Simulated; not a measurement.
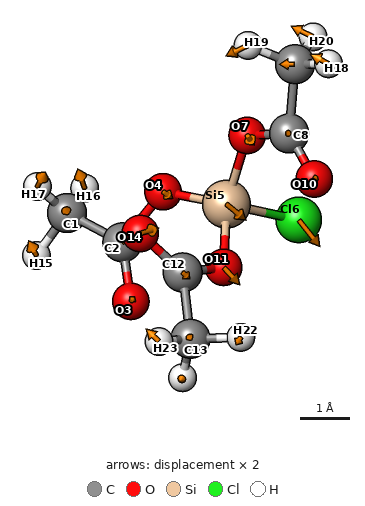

This is a relaxation of C₆H₉ClO₆Si (coarse preliminary run). The starting structure is drawn; orange arrows show the displacements, magnified 2 times. The two geometries are superimposed by the best rigid fit.

Style: ball-and-stick. Shown from a free direction.

The start comes from a force field.

Method: RKS PBE-D4/def2-SVP.

Input
```yaml
crystal:
  periodic: [false, false, false]
  atoms:
    - {symbol: C, position_ang: [-2.761900, 0.401200, 2.726900]}
    - {symbol: C, position_ang: [-1.992600, 0.897700, 1.544400]}
    - {symbol: O, position_ang: [-2.449800, 1.622300, 0.640700]}
    - {symbol: O, position_ang: [-0.666400, 0.402600, 1.631700]}
    - {symbol: Si, position_ang: [0.448500, 0.681200, 0.509800]}
    - {symbol: Cl, position_ang: [1.288000, 2.485300, 1.088000]}
    - {symbol: O, position_ang: [1.675900, -0.430800, 0.674200]}
    - {symbol: C, position_ang: [2.603700, -0.654200, -0.300300]}
    - {symbol: C, position_ang: [3.521200, -1.720900, 0.202100]}
    - {symbol: O, position_ang: [2.633900, -0.120400, -1.360600]}
    - {symbol: O, position_ang: [-0.117700, 0.880200, -0.987200]}
    - {symbol: C, position_ang: [-0.704100, -0.104800, -1.667700]}
    - {symbol: C, position_ang: [-1.162100, 0.385200, -3.068700]}
    - {symbol: O, position_ang: [-0.967000, -1.228900, -1.242800]}
    - {symbol: H, position_ang: [-3.815400, 0.858900, 2.645500]}
    - {symbol: H, position_ang: [-2.346600, 0.825800, 3.664300]}
    - {symbol: H, position_ang: [-2.883000, -0.615000, 2.707300]}
    - {symbol: H, position_ang: [4.252600, -1.895800, -0.605100]}
    - {symbol: H, position_ang: [2.976500, -2.678300, 0.346200]}
    - {symbol: H, position_ang: [3.991100, -1.393100, 1.080300]}
    - {symbol: H, position_ang: [-1.833500, 1.205400, -2.987400]}
    - {symbol: H, position_ang: [-0.198000, 0.615400, -3.627500]}
    - {symbol: H, position_ang: [-1.588600, -0.425700, -3.628400]}
basis:
  gaussian: {orbitals: def2-SVP}
hamiltonian: {xc: pbe, dispersion: d4}
relax: {f_tol: 0.03, max_steps: 200}
```

Command:
```bash
dft run in.yaml --threads 10 --pin off --events-out ev --progress --plain --max-ram 110592MiB --backend cuda --devices 0, --max-vram 75GiB
```

Question: Describe the change and its energy.

Answer: After 12 geometry steps the energy has fallen by 98.9 kJ/mol. The largest force component goes from 4.5 to 0.025 eV/Å. The forces were under the threshold at step 9 (counted from 0), but the run went on from there. Cl6 moves most after the best rigid fit: 0.37 Å. Largest moves by element: Cl 0.37 Å, Si 0.30 Å, H 0.30 Å, O 0.30 Å, C 0.17 Å. Among the contacts that change: C1–H17 1.024 → 1.109 Å, O4–Si5 1.606 → 1.686 Å, C9–H20 1.049 → 1.108 Å, C12–C13 1.553 → 1.501 Å. Bond angles that change, for instance: H16–C1–H17 116.1° → 106.9°, O4–Si5–O7 109.1° → 100.6°, H21–C13–H22 114.6° → 107.1°. The run took about 13 s of wall time on a shared GPU.

Hardware used: one NVIDIA H100 GPU, with 10 threads of AMD EPYC 7R13. The host was shared, and the program was a development build.
